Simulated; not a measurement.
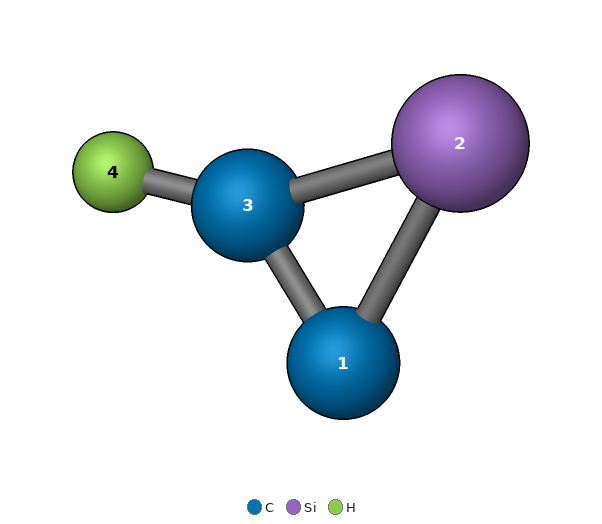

The species has charge −1 and is a spin singlet. Computed geometry: PBE0-D4/def2-TZVPD optimisation. No frequency run is at hand to confirm it as a minimum.

### Which bond is the longest?

C1–Si2, 1.916 Å.

Cost: the PBE0-D4/def2-TZVPD run behind this (4 atoms in its input) needed 14 s of wall time on 2 threads of Intel Xeon Platinum 8259CL. The host was shared, so the time is rough. The program was a development build.
